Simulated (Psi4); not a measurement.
**Geometry relaxation, with input and output: CH4Si (part 1 of 4)**

The run: geometry relaxation of CH4Si, SMILES C[SiH]. Method and program: BP86/def2-SVP, RKS (Psi4 1.11).

The geometry comes from this level: PBE0-D4/def2-TZVP.

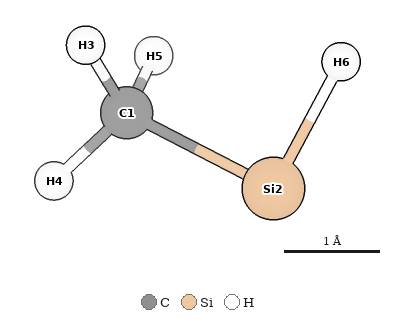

*The starting structure (ball-and-stick view, seen at a tilt; atoms are numbered from 1 in the order of the input).*

Bond lengths as drawn: C–H 1.09 to 1.10 Å, C–Si 1.89 Å and H–Si 1.53 Å.

### Summary

| quantity | value |
| --- | --- |
| outcome | converged |
| total energy | −329.839842 hartree |
| basis functions | 52 |
| HOMO | −5.36 eV |
| LUMO | −3.50 eV |
| dipole moment | 1.20 D |
| hardware | 1 thread of Intel Xeon (Granite Rapids), 32 GiB of memory available, shared host |
| wall time | 8.7 s |
| peak memory | 0.43 GiB |

### Input file (ch4si.py)
```python
import psi4

psi4.set_memory('1600 MB')
psi4.set_num_threads(1)
psi4.set_output_file('output.dat', False)

with open('ch4si.xyz') as f:
    atoms = ''.join(f.readlines()[2:])
m = psi4.geometry('0 1\n' + atoms + '')

options = {'reference': 'rks', 'geom_maxiter': 60}
psi4.set_options(options)

result, w = psi4.optimize("bp86/def2-SVP", return_wfn=True)
print(f'bp86/def2-SVP energy: {result:.10f} Eh')
print(m.to_string(dtype='xyz', units='Angstrom'))
```

### File ch4si.xyz
```
6
CH4Si
C     -0.093500    -0.366000    -0.370300
Si     0.917300     0.209800     1.122300
H     -1.156900    -0.410100    -0.102200
H      0.215000    -1.335600    -0.763000
H     -0.024000     0.382000    -1.170800
H      0.142200     1.520000     1.284000
```

Launched with:
```bash
python ch4si.py
```

### The program's output
```
Psi4 1.11 release

gradient() will perform analytic gradient computation.

   => Loading Basis Set <=

    Name: DEF2-SVP
    Role: ORBITAL
    Keyword: BASIS

         ---------------------------------------------------------
                                   SCF
                              RKS Reference
                        1 Threads,   1525 MiB Core
         ---------------------------------------------------------

  ==> Geometry <==

    Molecular point group: c1
    Full point group: C1

    Geometry (in Angstrom), charge = 0, multiplicity = 1:

       Center              X                  Y                   Z               Mass
    ------------   -----------------  -----------------  -----------------  -----------------
         C           -0.632287654691    -0.403154013317    -0.965575524867    12.000000000000
         SI           0.378512345309     0.172645986683     0.527024475133    27.976926534650
         H           -1.695687654691    -0.447254013317    -0.697475524867     1.007825032230
         H           -0.323787654691    -1.372754013317    -1.358275524867     1.007825032230
         H           -0.562787654691     0.344845986683    -1.766075524867     1.007825032230
         H           -0.396587654691     1.482845986683     0.688724475133     1.007825032230

  Running in c1 symmetry.

  Rotational constants: A =      3.11498  B =      0.41558  C =      0.39296 [cm^-1]
  Rotational constants: A =  93384.65123  B =  12458.69109  C =  11780.53198 [MHz]
  Nuclear repulsion =   48.603693658180966

  Charge       = 0
  Multiplicity = 1
  Electrons    = 24
  Nalpha       = 12
  Nbeta        = 12

  ==> Algorithm <==

  SCF Algorithm Type is DF.
  DIIS enabled.
  MOM disabled.
  Fractional occupation disabled.
  Guess Type is SAD.
  Energy threshold   = 1.00e-08
  Density threshold  = 1.00e-08
  Integral threshold = 1.00e-12

  ==> Primary Basis <==

  Basis Set: DEF2-SVP
    Blend: DEF2-SVP
    Number of shells: 26
    Number of basis functions: 52
    Number of Cartesian functions: 54
    Spherical Harmonics?: true
    Max angular momentum: 2

  ==> DFT Potential <==

   => LibXC <=

    Version 7.1.2

   => Composite Functional: BP86 <=

    BP86 GGA Exchange-Correlation Functional

    Deriv               =              1
    GGA                 =           TRUE
    Meta                =          FALSE

    Exchange Hybrid     =          FALSE
    MP2 Hybrid          =          FALSE

   => Exchange Functionals <=

    1.0000     XC_GGA_X_B88

   => Correlation Functionals <=

    1.0000     XC_GGA_C_P86

   => LibXC Density Thresholds  <==

    XC_GGA_C_P86:  1.00E-15
    XC_GGA_X_B88:  1.00E-15

   => Molecular Quadrature <=

    Radial Scheme          =       TREUTLER
    Pruning Scheme         =           NONE
    Nuclear Scheme         =       TREUTLER

    Blocking Scheme        =         OCTREE
    BS radius alpha        =              1
    Pruning alpha          =              1
    Radial Points          =             75
    Spherical Points       =            302
    Total Points           =         130193
    Total Blocks           =           1042
    Max Points             =            255
    Max Functions          =             52
    Weights Tolerance      =       1.00E-15

   => Loading Basis Set <=

    Name: (DEF2-SVP AUX)
    Role: JKFIT
    Keyword: DF_BASIS_SCF

  ==> Integral Setup <==

  DFHelper Memory: AOs need 0.007 GiB; user supplied 0.939 GiB.
  SCF_SUBTYPE=INCORE selected. In-core MEM_DF algorithm will be used.
  Using in-core AOs.

  ==> MemDFJK: Density-Fitted J/K Matrices <==

    J tasked:                   Yes
    K tasked:                    No
    wK tasked:                   No
    Memory [MiB]:               962
    Algorithm:                 Core
    Schwarz Cutoff:           1E-12
    Mask sparsity (%):       0.0740
    Fitting Condition:        1E-10

   => Auxiliary Basis Set <=

  Basis Set: (DEF2-SVP AUX)
    Blend: DEF2-UNIVERSAL-JKFIT
    Number of shells: 87
    Number of basis functions: 275
    Number of Cartesian functions: 324
    Spherical Harmonics?: true
    Max angular momentum: 4

  Cached 100.0% of DFT collocation blocks in 0.178 [GiB].

  Minimum eigenvalue in the overlap matrix is 1.2597704836E-02.
  Reciprocal condition number of the overlap matrix is 2.4233707808E-03.
    Using symmetric orthogonalization.

  ==> Pre-Iterations <==

  SCF Guess: Superposition of Atomic Densities via on-the-fly atomic UHF (no occupation information).

   -------------------------
    Irrep   Nso     Nmo
   -------------------------
     A         52      52
   -------------------------
    Total      52      52
   -------------------------

  ==> Iterations <==

                           Total Energy        Delta E     RMS |[F,P]|

   @DF-RKS iter SAD:  -329.39547784464753   -3.29395e+02   0.00000e+00
   @DF-RKS iter   1:  -329.51132149525591   -1.15844e-01   1.47641e-02 DIIS/ADIIS
   @DF-RKS iter   2:  -328.92595744304646    5.85364e-01   2.14736e-02 DIIS/ADIIS
   @DF-RKS iter   3:  -329.82873479762253   -9.02777e-01   1.90763e-03 DIIS/ADIIS
   @DF-RKS iter   4:  -329.83723420628968   -8.49941e-03   7.80101e-04 DIIS/ADIIS
   @DF-RKS iter   5:  -329.83889275653610   -1.65855e-03   1.08393e-04 DIIS/ADIIS
   @DF-RKS iter   6:  -329.83891558463165   -2.28281e-05   2.18914e-05 DIIS
   @DF-RKS iter   7:  -329.83891656109847   -9.76467e-07   2.68124e-06 DIIS
   @DF-RKS iter   8:  -329.83891658383874   -2.27403e-08   1.12655e-06 DIIS
   @DF-RKS iter   9:  -329.83891658792152   -4.08278e-09   3.93867e-07 DIIS
   @DF-RKS iter  10:  -329.83891658847085   -5.49335e-10   3.93333e-08 DIIS
   @DF-RKS iter  11:  -329.83891658847386   -3.01270e-12   1.12242e-08 DIIS
   @DF-RKS iter  12:  -329.83891658847421   -3.41061e-13   3.97296e-09 DIIS
  Energy and wave function converged.

  ==> Post-Iterations <==

   Electrons on quadrature grid:
      Ntotal   =   24.0000198692 ; deviation = 1.987e-05

    Orbital Energies [Eh]
    ---------------------

    Doubly Occupied:

       1A    -65.455370     2A     -9.903804     3A     -5.067582
       4A     -3.489700     5A     -3.479755     6A     -3.476338
       7A     -0.633417     8A     -0.429245     9A     -0.369059
      10A     -0.367842    11A     -0.277874    12A     -0.194728

    Virtual:

      13A     -0.127055    14A      0.011762    15A      0.064689
      16A      0.096131    17A      0.098512    18A      0.105831
      19A      0.175695    20A      0.316717    21A      0.332360
      22A      0.336229    23A      0.366319    24A      0.382608
      25A      0.407062    26A      0.476327    27A      0.529642
      28A      0.554413    29A      0.571636    30A      0.618225
      31A      0.625560    32A      0.631912    33A      0.655049
      34A      0.789590    35A      0.832393    36A      1.159061
      37A      1.173426    38A      1.458124    39A      1.489387
      40A      1.500649    41A      1.678693    42A      1.683203
      43A      1.760811    44A      1.850121    45A      1.870669
      46A      2.008915    47A      2.165315    48A      2.331277
      49A      2.350495    50A      2.591111    51A      2.827087
      52A      2.829736

    Final Occupation by Irrep:
              A
    DOCC [    12 ]
    NA   [    12 ]
    NB   [    12 ]

  @DF-RKS Final Energy:  -329.83891658847421

   => Energetics <=

    Nuclear Repulsion Energy =             48.6036936581809655
    One-Electron Energy =                -550.8091155000105346
    Two-Electron Energy =                 200.1363475734039241
    DFT Exchange-Correlation Energy =     -27.7698423200485607
    Empirical Dispersion Energy =           0.0000000000000000
    VV10 Nonlocal Energy =                  0.0000000000000000
    Total Energy =                       -329.8389165884742056

Computation Completed

Properties will be evaluated at   0.000000,   0.000000,   0.000000 [a0]

Properties computed using the SCF density matrix

 Multipole Moments:

 ------------------------------------------------------------------------------------
     Multipole            Electronic (a.u.)      Nuclear  (a.u.)        Total (a.u.)
 ------------------------------------------------------------------------------------

 L = 1.  Multiply by 2.5417464519 to convert [e a0] to [Debye]
 Dipole X            :          2.4525098           -2.7843295           -0.3318197
 Dipole Y            :         -0.0586589            0.0109674           -0.0476916
 Dipole Z            :          2.5406250           -2.9256978           -0.3850727
 Magnitude           :                                                    0.5105485

 ------------------------------------------------------------------------------------

	total time  =          2 seconds =       0.03 minutes

         ------------------------------------------------------------
                                   SCF GRAD
         ------------------------------------------------------------

  ==> Geometry <==

    Molecular point group: c1
    Full point group: C1

    Geometry (in Angstrom), charge = 0, multiplicity = 1:

       Center              X                  Y                   Z               Mass
    ------------   -----------------  -----------------  -----------------  -----------------
         C           -0.632287654691    -0.403154013317    -0.965575524867    12.000000000000
         SI           0.378512345309     0.172645986683     0.527024475133    27.976926534650
         H           -1.695687654691    -0.447254013317    -0.697475524867     1.007825032230
         H           -0.323787654691    -1.372754013317    -1.358275524867     1.007825032230
         H           -0.562787654691     0.344845986683    -1.766075524867     1.007825032230
         H           -0.396587654691     1.482845986683     0.688724475133     1.007825032230

  Nuclear repulsion =   48.603693658180966

  ==> Basis Set <==

  Basis Set: DEF2-SVP
    Blend: DEF2-SVP
    Number of shells: 26
    Number of basis functions: 52
    Number of Cartesian functions: 54
    Spherical Harmonics?: true
    Max angular momentum: 2

  ==> DFJKGrad: Density-Fitted SCF Gradients <==

    Gradient:                    1
    J tasked:                  Yes
    K tasked:                   No
    wK tasked:                  No
    Integrals threads:           1
    Memory [MiB]:             1144
    Schwarz Cutoff:          1E-12
    Fitting Condition:       1E-10

   => Auxiliary Basis Set <=

  Basis Set: (DEF2-SVP AUX)
    Blend: DEF2-UNIVERSAL-JKFIT
    Number of shells: 87
    Number of basis functions: 275
    Number of Cartesian functions: 324
    Spherical Harmonics?: true
    Max angular momentum: 4

   => Molecular Quadrature <=

    Radial Scheme          =       TREUTLER
    Pruning Scheme         =           NONE
    Nuclear Scheme         =       TREUTLER

    Blocking Scheme        =         OCTREE
    BS radius alpha        =              1
    Pruning alpha          =              1
    Radial Points          =             75
    Spherical Points       =            302
    Total Points           =         130193
    Total Blocks           =           1042
    Max Points             =            255
    Max Functions          =             52
    Weights Tolerance      =       1.00E-15

  -Total Gradient:
     Atom            X                  Y                   Z
    ------   -----------------  -----------------  -----------------
       1       -0.003149765074    -0.000593699336    -0.003764925852
       2       -0.007713434817     0.002779832008    -0.006042376920
       3        0.011024192189     0.000335078714    -0.002235255683
       4       -0.003099003878     0.010417232996     0.004445927704
       5       -0.000214403891    -0.007506512342     0.008320225844
       6        0.003157458064    -0.005427999857    -0.000715350548

	total time  =          0 seconds =       0.00 minutes

    			-----------------------------------------

    			 OPTKING 3.0: for geometry optimizations

    			        with contributions from

    			-----------------------------------------

	                            ===> Fragment 1 <==

	 Z (Atomic Numbers)          Masses                          Geom
	       6.000000            12.000000         -1.19485050 -0.76185067 -1.82467330
	      14.000000            27.976927          0.71528467  0.32625363  0.99593192
	       1.000000             1.007825         -3.20438526 -0.84518759 -1.31803772
	       1.000000             1.007825         -0.61186999 -2.59412912 -2.56676874
	       1.000000             1.007825         -1.06351453  0.65166447 -3.33739906
	       1.000000             1.007825         -0.74944205  2.80217280  1.30150063

	 - Coordinate -           - BOHR/RAD -       - ANG/DEG -
	 R(1,2)           =         3.576087           1.892384
	 R(1,3)           =         2.074091           1.097562
	 R(1,4)           =         2.061023           1.090646
	 R(1,5)           =         2.074515           1.097786
	 R(2,6)           =         2.892918           1.530866
	 B(1,2,6)         =         1.644144          94.202488
	 B(2,1,3)         =         1.914607         109.698879
	 B(2,1,4)         =         1.986037         113.791564
	 B(2,1,5)         =         1.911348         109.512170
	 B(3,1,4)         =         1.903169         109.043562
	 B(3,1,5)         =         1.840904         105.476057
	 B(4,1,5)         =         1.902110         108.982897
	 D(3,1,2,6)       =        -1.000816         -57.342506
	 D(4,1,2,6)       =        -3.138018        -179.795208
	 D(5,1,2,6)       =         1.011774          57.970396

	        --- Internal Coordinate Step in ANG or DEG, aJ/ANG or AJ/DEG ---
	-------------------------------------------------------------------------------
	           Coordinate      Previous         Force          Change          New
	           ----------      --------        ------          ------        ------
	               R(1,2)       1.89238        0.07063        0.02248       1.91486
	               R(1,3)       1.09756        0.09261        0.01743       1.11499
	               R(1,4)       1.09065        0.09670        0.01779       1.10844
	               R(1,5)       1.09779        0.09223        0.01737       1.11516
	               R(2,6)       1.53087        0.05206        0.02123       1.55210
	             B(1,2,6)      94.20249        0.00002        0.07060      94.27308
	             B(2,1,3)     109.69888        0.00003        0.15019     109.84907
	             B(2,1,4)     113.79156        0.00002        0.13937     113.93094
	             B(2,1,5)     109.51217        0.00003        0.14077     109.65294
	             B(3,1,4)     109.04356       -0.00002       -0.08342     108.96015
	             B(3,1,5)     105.47606       -0.00005       -0.30485     105.17121
	             B(4,1,5)     108.98290       -0.00002       -0.07975     108.90315
	           D(3,1,2,6)     -57.34251        0.00001        0.00906     -57.33345
	           D(4,1,2,6)    -179.79521       -0.00000       -0.09415    -179.88935
	           D(5,1,2,6)      57.97040       -0.00001       -0.19348      57.77691
	-------------------------------------------------------------------------------

	                                 ==> Convergence Check <==

	Measures of convergence in internal coordinates in au.

	Criteria marked as inactive (o), active & met (*), and active & unmet ( ).

	----------------------------------------------------------------------------------------------~
	   Step    Total Energy     Delta E     Max Force     RMS Force      Max Disp      RMS Disp   ~
	----------------------------------------------------------------------------------------------~
	  Convergence Criteria     1.00e-06 *    3.00e-04 *             o    1.20e-03 *             o~
	----------------------------------------------------------------------------------------------~
	     1    -329.83891659   -3.30e+02      1.17e-02      5.80e-03 o    4.25e-02      2.12e-02 o  ~
	----------------------------------------------------------------------------------------------

Next Geometry in Ang
	Fragment 1 (Ang)

	    C  -0.6318651460  -0.4079962415  -0.9684650877
	   Si   0.3901872790   0.1749683019   0.5422495811
	    H  -1.7130479690  -0.4526063182  -0.6996595760
	    H  -0.3195441900  -1.3929838254  -1.3695716325
	    H  -0.5645864666   0.3513360403  -1.7823835888
	    H  -0.3937694357   1.5044579630   0.7061771547

    Structure for next step:
    Molecular point group: c1
    Full point group: C1

    Geometry (in Angstrom), charge = 0, multiplicity = 1:

    C           -0.639125305855    -0.408209931940    -0.977073588337
    SI           0.382927119129     0.174754611523     0.533641080435
    H           -1.720308128877    -0.452820008592    -0.708268076627
    H           -0.326804349927    -1.393197515838    -1.378180133099
    H           -0.571846626455     0.351122349930    -1.790992089441
    H           -0.401029595569     1.504244272618     0.697568654118

gradient() will perform analytic gradient computation.

  ==> Geometry <==

    Molecular point group: c1
    Full point group: C1

    Geometry (in Angstrom), charge = 0, multiplicity = 1:
```
